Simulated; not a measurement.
**CaICl: properties of a relaxed candidate**

Aim: for this structure of CaICl, see how the gap depends on the functional.

Computed with an electronic-structure code (DFT PBE, scalar-relativistic, plane waves, PAW, unless a step names another level, unless a step's input says otherwise).

## 1. Starting point

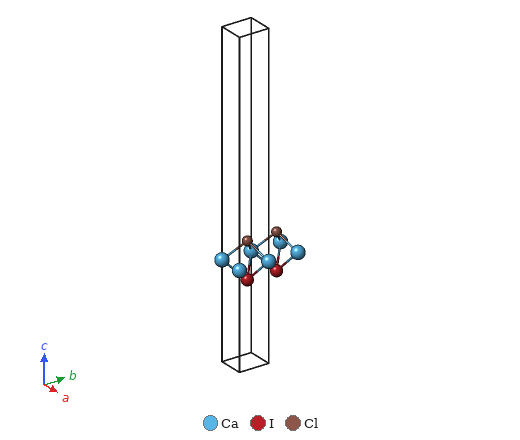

The starting structure, seen slightly off an axis (calcium blue, iodine red, chlorine brown). 1×2×1 cells are drawn. Atoms on the faces are drawn again on the opposite ones.

Coordinates:

```xyz
3
Lattice="4.1662 0.0000 0.0000 -2.0831 3.6080 0.0000 0.0000 0.0000 30.4478" Properties=species:S:1:pos:R:3 pbc="T T F"
Ca    0.0000    0.0000    9.2557
I     0.0000    2.4053    7.2113
Cl    0.0000    2.4053   10.7550
```

It is the end of an earlier relaxation with the same method, from a generated guess; it needn't be the stable form of this composition. At a tolerance of 0.02 Å it has layer group p3m1 (No. 69); it has 5.01 Å²/atom, an uncorrected energy of -1.89 eV/atom over the elements and, on its mesh, gap 3.08 eV.

Only a and b are periodic; c spans vacuum, so the box's volume, pressure and space group aren't properties of the sheet.

## 2. Level of theory: r2SCAN

input.yaml

```yaml
crystal:
  lattice:
    - [4.1661711045, -3.3e-09, 0.0]
    - [-2.0830855494, 3.6080100147, 0.0]
    - [0.0, 0.0, 30.44784064]
  atoms:
    - { symbol: Ca, position: [0.0, 0.0, 0.3039852271] }
    - { symbol: I, position: [0.3333333333, 0.6666666667, 0.2368399706] }
    - { symbol: Cl, position: [0.3333333333, 0.6666666667, 0.3532283499] }
  periodic: [true, true, false]
basis:
  ecutwfc: 500
kpoints:
  mp_grid: { grid: [6, 6, 1] }
  band_path:
    path:
      - [0.0, 0.0, 0.0]
      - [0.5, 0.0, 0.0]
      - [0.33333333, 0.33333333, 0.0]
      - [0.0, 0.0, 0.0]
    npoints: 14
hamiltonian:
  xc: r2scan
scf:
  occupations: { method: gaussian, width: 0.02 }
  n_extra_bands: 7
output:
  forces: true
  stress: true
  eigenvalues: true
  populations: true
  dos: { projected: true, de: 0.02, nscf_kmesh: { grid: [9, 9, 1] } }
  bader: true
  write_density: true
  write_potential: true
  elf: true
  volumetric_format: npy
```

Launch:

```
$ dft run input.yaml --threads 1 --pin off --max-ram 2048MiB --backend cpu --events-out ev --progress --plain --runs-dir out
```

Log:

```text
Warning: RAYON_NUM_THREADS=1 ignored (pool sized by the plan → 1); use --threads N
scf.n_extra_bands = 7 over 17 filled bands (N_el = 34.0): the run solves 24 bands
Engine: dft, aarch64-unknown-linux-gnu
Pseudopotentials: kind: paw
Pseudopotential: Ca, paw, valence charge 10, recommended cutoff 500 eV (meta_gga), Ca.paw
Pseudopotential: I, paw, valence charge 17, recommended cutoff 500 eV (meta_gga), I.paw
Pseudopotential: Cl, paw, valence charge 7, recommended cutoff 500 eV (meta_gga), Cl.paw
Functional definition: r2SCAN
  parameter k0 = 0.174
  parameter k1 = 0.065
  parameter a1 = 4.9479
  exchange = r2scan_x(k0 = k0, k1 = k1, a1 = a1)
  correlation = r2scan_c
Crystal: 3 atoms, lattice volume = 457.679 Å³
Basis set: ecut = 500 eV, 11661 PW (Γ), exchange–correlation on 128×128×900 points (64 copies of the dense FFT grid, shifted against one another)
Bands: 24, of which v1, the nominal top of the filled ones, is band 17 counted from 1 (16 counted from 0)
Symmetry: 6 space group operations
Space group: P3m1 (ITA 156), of the structure as read, at distance tolerance 7.7e-5 Å
k-points: 7 of 36 (time reversal used)
Non-local potential: Ca, projectors of the file, l = 0: 3, l = 1: 2, l = 2: 2
Non-local potential: I, projectors of the file, l = 0: 2, l = 1: 2, l = 2: 2, l = 3: 2
Non-local potential: Cl, projectors of the file, l = 0: 2, l = 1: 2, l = 2: 2
PAW form: soft (Blöchl's): semilocal exchange-correlation on the pseudo side does not see the compensation charge
PAW frozen core: Ca, regenerated for the run's functional (the file was generated under x = pbe(κ = 0.804, μ = 0.2195149727645171), c = pbe(β = 0.06672455060314922))
PAW frozen core: I, regenerated for the run's functional (the file was generated under x = pbe(κ = 0.804, μ = 0.2195149727645171), c = pbe(β = 0.06672455060314922))
PAW frozen core: Cl, regenerated for the run's functional (the file was generated under x = pbe(κ = 0.804, μ = 0.2195149727645171), c = pbe(β = 0.06672455060314922))
PAW one-centre angular grid: Ca, 302 points (default); XC on 160 Gauss nodes
PAW one-centre angular grid: I, 590 points (default); XC on 160 Gauss nodes
PAW one-centre angular grid: Cl, 302 points (default); XC on 160 Gauss nodes
Initial density: superposition of atomic densities (neutral atoms: chi_scale 0, normalization atom), corrected by the library's trained network
Initial wavefunctions: pseudopotential atomic-orbital guess
Functional: x = r2scan, c = r2scan; τ floored in thin density (d = 2e-4 eV/Å³)
SCF iter   1: F=—  HF=-10439.501202 eV  |F-HF|=—  |Δ(HF+E_count)|=         —  Δρ=1.94e-3  dr2=2.04e-2  dr2_τ=6.56e-3  ethr=1.77e-3  ⟨swp⟩=21.7  Hψ=1930  notcnv=0  defer=1
preconditioner: auto → Resta (q_TF=auto, 1.769 Å⁻¹)  ε∞=1.5  [insulator: Δε(μ)=3.480 eV  Ē_g=9.283 eV  σ=0.020 eV  W_gap=1.00  n_scr=34 (ndim 8)  ℏωp=6.5 eV  f_vac=0.761  D(μ)=0.00/eV (n_scr^D=0)  ε∞_Penn≈1.5  vacuum switching on, ρ_ref=6.2e-3 e/Å³]
SCF iter   2: F=—  HF=-10439.551300 eV  |F-HF|=—  |Δ(HF+E_count)|=   5.01e-2  Δρ=9.00e-4  dr2=3.28e-3  dr2_τ=1.85e-4  ethr=6.01e-5  ⟨swp⟩=5.0  Hψ=478  notcnv=0  defer=9
SCF iter   3: F=—  HF=-10439.552145 eV  |F-HF|=—  |Δ(HF+E_count)|=   8.44e-4  Δρ=3.65e-4  dr2=1.41e-3  dr2_τ=4.04e-5  ethr=9.66e-6  ⟨swp⟩=3.0  Hψ=339  notcnv=0  defer=9
SCF iter   4: F=—  HF=-10439.552189 eV  |F-HF|=—  |Δ(HF+E_count)|=   4.45e-5  Δρ=1.50e-4  dr2=9.08e-5  dr2_τ=9.25e-6  ethr=4.15e-6  ⟨swp⟩=3.4  Hψ=299  notcnv=0  defer=9
SCF iter   5: F=—  HF=-10439.552355 eV  |F-HF|=—  |Δ(HF+E_count)|=   1.66e-4  Δρ=5.04e-5  dr2=1.51e-5  dr2_τ=1.35e-6  ethr=2.67e-7  ⟨swp⟩=4.0  Hψ=333  notcnv=0  defer=9
SCF iter   6: F=—  HF=-10439.552369 eV  |F-HF|=—  |Δ(HF+E_count)|=   1.46e-5  Δρ=1.10e-5  dr2=5.96e-7  dr2_τ=3.65e-8  ethr=4.43e-8  ⟨swp⟩=2.9  Hψ=284  notcnv=0  defer=9
SCF iter   7: F=-10439.552370 eV  HF=-10439.552370 eV  |F-HF|=4.28e-8  |Δ(HF+E_count)|=   4.87e-7  Δρ=2.80e-6  dr2=4.40e-8  dr2_τ=3.39e-9  ethr=2.94e-10  ⟨swp⟩=25.4  Hψ=1665  notcnv=0
SCF 1 converged in 7 iterations: F = -10439.552370 eV  dr2 = 4.40e-8
NSCF: frozen V_eff on 43 k-points
NSCF: frozen V_eff on 12 k-points
WARN: The output density's exchange-correlation potential varies sharply where the density is thin. Do not read a vacuum level from v_tot or v_xc, or from such a field of the output density. On a cell that repeats whose density bears no net charge and no dipole along the vacuum's axis use v_es (v_loc + v_h of the components); under efield.dipole_correction with no amplitude use v_es + v_field, which holds any external_charges[].barrier, or the levels of the report's work_function block, which leave it out; under a non-zero efield.amplitude the vacuum is tilted and has no level; on a cell that repeats and bears such a dipole with no correction it is tilted too, and efield.dipole_correction with no amplitude gives each side of its ramp a level where efield: is served; in a cell that repeats whose density bears a net charge (total_charge, or a fill off its count) it is curved and has none; of a slab under crystal.periodic whose density bears no net charge use v_es, which has a level on each side, short of where the two are joined; of another it falls or rises all the way out and has none; of a slab beside external_charges read slab_vacuum_level instead, which it has where they leave it neutral. The grid or the basis barely resolves most such structure, and the values can differ between equally converged runs; as a rule a tighter scf.convergence.dr2_threshold does not remove it. Where the density itself ripples (under the LDA too) a higher basis.ecutwfc lessens it. The files hold the spikes' plane waves up to the density's cutoff. Files: v_tot_of_output_density and the like, and their columns of v_z.tsv (output.write_potential); v_xc_of_output_density and the like, and their columns of v_comp_z.tsv (output.write_potential_components). Measured: with its Gaussian average of σ = 0.25 Å subtracted twice, the exchange-correlation potential is over 0.1 eV at 305 of the grid points where the equally averaged density (valence and model cores) is under 1e-3 e/Å³, and 0.236 eV at the most among them, at an averaged density of 3.7e-9 e/Å³. The input density's (outcome.potential() and, of a run that writes arrays, v_tot and v_xc) is over 0.1 eV, so measured, at 348 points of its own thin density, 0.149 eV at the most. See output.write_potential in the manual, Limitations
SCF converged after 7 iterations
Free energy (F): -10439.552370 eV
Harris-Foulkes:  -10439.552370 eV  (|F-HF|=4.28e-8)
Internal energy: -10439.552370 eV  (E = F + TS)
E sigma→0 (E₀):  -10439.552370 eV
Fermi energy:    -4.980103 eV
--- Per-component energies (eV) ---
  E_band       = -963.216620
  E_kinetic    = 626.717187
  E_local      = -43892.137681  (includes V_loc(G=0)·N_el)
  E_nonlocal   = 0.841082
  E_hartree    = 21613.887916
  E_xc         = -362.092253
  E_vxc        = -469.108546  (∫ρ·V_xc dr)
  E_paw        = -6369.319853  (= ΣΔE_a)
  E_vpaw       = -484.704532  (= ΣTr[D̂ρ^β])
  E_aug_tail   = 0.000006  (compensation charges beyond the density's cutoff)
  E_vtau       = 27.419025  (kinetic-family band-sum trace: ∫τ·v_τ [+ j·A + Jᵃ·Aᵃ] dr)
  E_ewald      = 17942.835245
  E_core_change = -0.284019  (= ΣΔE_core)
  E_smearing   = -0.000000  (= −TS)
  E_closure    = -0.000000  (closes the sum)
  Σ components = -10439.552370   (vs F -10439.552370, Δ=0.00e0)
--- Forces (eV/Å), atoms counted from 1 ---
  atom   1  Ca     0.00000000    -0.00000000    -0.02091983
  atom   2  I      0.00000000     0.00000000     0.05208781
  atom   3  Cl     0.00000000    -0.00000000    -0.03105955
  max |Σ_I F_I| component: 1.08e-4 eV/Å
--- 2D stress c σ (N/m, compression-positive) ---
       -0.249574      -0.000000       0.000000
       -0.000000      -0.249574       0.000000
        0.000000       0.000000       0.000000
  P = ½ c Tr σ = -0.2496 N/m
--- Band table (eV; the first three rows and the last of 7) ---
  k-point 0: bands = ["-50.9011", "-50.9011", "-50.8968", "-50.8968", "-50.8962", "-48.5869", "-28.7001", "-28.7001", "-28.6869", "-21.8017", "-18.3375", "-10.0717", "-9.3288", "-9.3288", "-7.8413", "-6.7016", "-6.7016", "-2.4810", "-1.8978 (-1.8978°)", "-1.5915 (-1.5915°)", "-1.5915 (-1.5915°)", "-1.2726", "-1.2726", "-0.3613"]
  k-point 1: bands = ["-50.9012", "-50.9010", "-50.8968", "-50.8966", "-50.8961", "-48.5858", "-28.7220", "-28.7041", "-28.6798", "-21.7688", "-18.2419", "-9.9690", "-9.5963", "-9.3639", "-7.7625", "-7.4569", "-6.8665", "-2.6016", "-1.6796 (-1.6796°)", "-1.4691 (-1.4691°)", "-1.3459 (-1.3459°)", "-1.1597 (-1.1597°)", "-1.0331", "0.2041"]
  k-point 2: bands = ["-50.9014", "-50.9009", "-50.8969", "-50.8964", "-50.8958", "-48.5835", "-28.7638", "-28.7121", "-28.6669", "-21.7040", "-18.0351", "-10.0751", "-9.7463", "-9.4351", "-8.6069", "-7.5983", "-7.1564", "-3.0951", "-1.4070", "-1.1065", "-0.9329", "-0.6450 (-0.6450°)", "-0.0570", "0.6043"]
  k-point 6: bands = ["-50.9013", "-50.9010", "-50.8965", "-50.8965", "-50.8957", "-48.5817", "-28.7716", "-28.7413", "-28.6573", "-21.6563", "-17.8668", "-9.9886", "-9.9119", "-9.6090", "-8.5867", "-8.4326", "-7.4783", "-2.7890", "-1.4187", "-0.8183", "-0.5880", "-0.5191", "0.6854", "0.9242"]
  ° read free of the cell's end (the report's vacuum.weakly_bound_levels)
--- Löwdin populations: 3 sites ---
  site symbol       q [e]
     0     Ca      8.3979
     1      I     17.5993
     2     Cl      7.7094
  spilling = 0.008628 (of n_electrons = 34.000000)
--- Bader charges: 3 sites ---
  site symbol  charge [e]  shift [e]
     0     Ca      1.5580     0.0001
     1      I     -0.7359     0.0001
     2     Cl     -0.8221     0.0000
  estimated error of the sums over rays = 3.5e-4 e
```

Wall time 3.3 min (1 thread of Arm Neoverse N1, shared host); peak memory 1.4 GiB.

By site:

```csv
atom,Löwdin electrons,Bader charge (e),Bader volume (Å³)
Ca1,8.40,+1.56,14.9
I2,17.60,-0.74,50.0
Cl3,7.71,-0.82,37.0
```

The Löwdin counts miss 0.29 of the 34 electrons, which the atomic orbitals do not span, so they are no charges.

From bands.tsv, the levels nearest the gap at the path's corners, in eV from the valence-band top:

```tsv
point	band 14	band 15	band 16	band 17	band 18	band 19	band 20	band 21
Γ	-2.63	-1.14	0.00	0.00	4.22	4.80	5.11	5.11
M	-2.77	-2.38	-0.81	-0.58	3.44	5.56	5.81	5.88
K	-2.91	-1.89	-1.73	-0.78	3.91	5.28	5.88	6.11
Γ	-2.63	-1.14	0.00	0.00	4.22	4.80	5.11	5.11
```

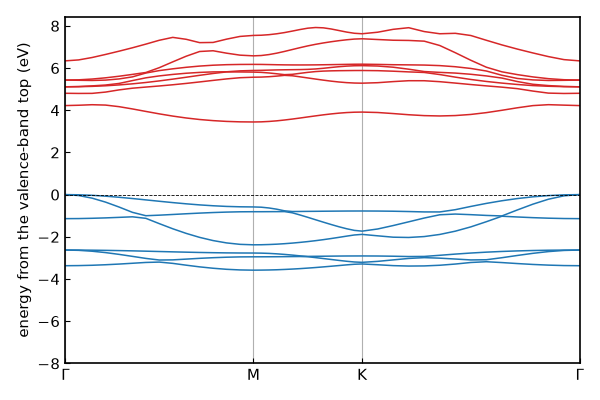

Bands along the path; filled bands blue, empty bands red. Deeper bands lie below the window drawn.

Counts of states by energy window (eV from the valence-band top), total and by projection:

```
from  to  total  I 5p  Cl 3p
  -3  -2   3.91  0.92   2.83
  -2  -1   1.70  1.47   0.14
  -1   0   3.41  3.01   0.26
   0   1   0.01  0.01   0.00
   1   2   0.00  0.00   0.00
   2   3   0.00  0.00   0.00
   3   4   1.72  0.04   0.03
   4   5   0.47  0.02   0.01
   5   6   6.75  0.12   0.05
```

The solved bands begin to run out at 6.3 eV, so nothing above is shown.

Below -3 eV lie 25 or so more states.

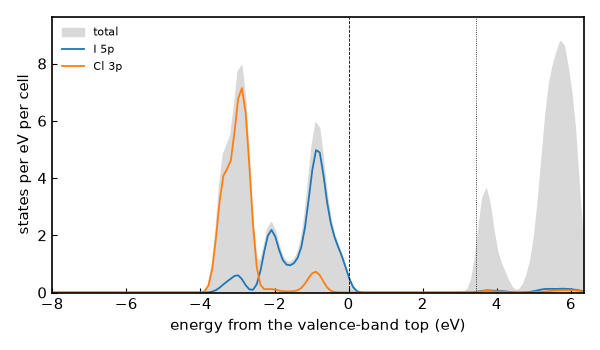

Total and projected density of states, smoothed over about 0.40 eV. The dotted line marks the lowest empty level found on the path.

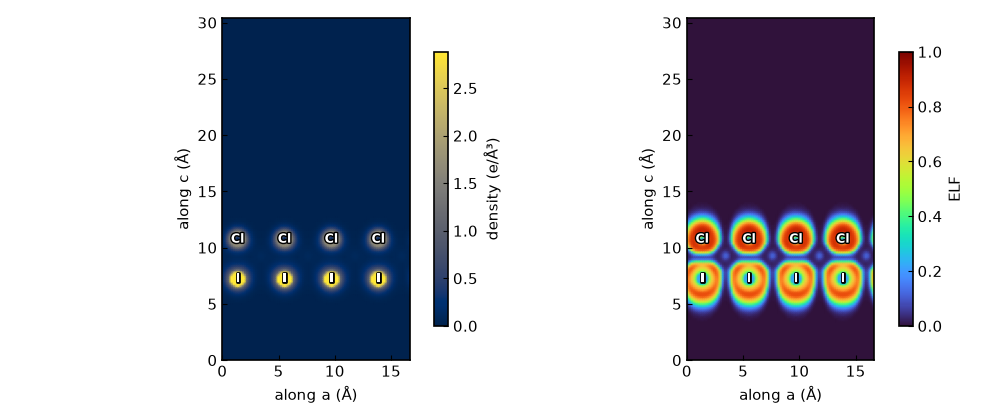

Density (left) and ELF (right) in a lattice plane of the grid's cell (edges 4.17 and 30.45 Å, at 0.667 of the third edge), which holds I and Cl. Only atoms in the plane are labelled; the density scale stops at 2.88 e/Å³. Both are smooth fields of the valence electrons: close to the nuclei they are not physical.

Outside the cores ELF peaks at 0.90 in the shell around Cl, 0.8 Å from Cl; 0.82 beside I, off the lines to its neighbours, 1.3 Å from I; 0.81 on the I–Ca line, 1.3 Å from I.

(Continued in part 2 of 2.)
